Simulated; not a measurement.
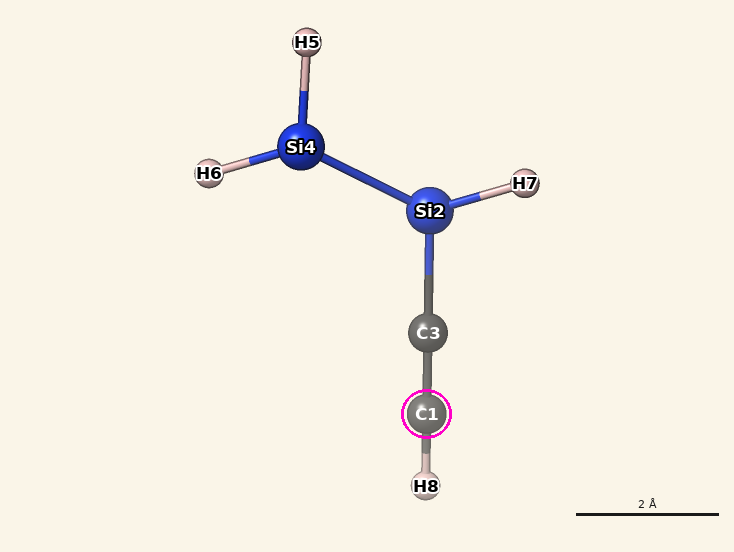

Orthographic view. Distant atoms are faded towards the background colour. The geometry was computed by an optimisation with PBE-D4/def2-SVP. No frequency run is at hand to confirm it as a minimum.

Question: Name the neighbours of the circled atom.

Answer: The circled atom is C1; it is bonded to C3, H8.

Question: What is the shortest path along bonds from the circled atom to H5?

Answer: C1–C3–Si2–Si4–H5, 4 bonds; through space the two are 5.91 Å apart.

Question: Which two atoms are farthest apart in space?

Answer: H5 and H8, 6.95 Å.

The run behind this (8 atoms in its input) needed 31 s on 2 threads of AMD EPYC 7571. The host was shared, and the program was a development build.
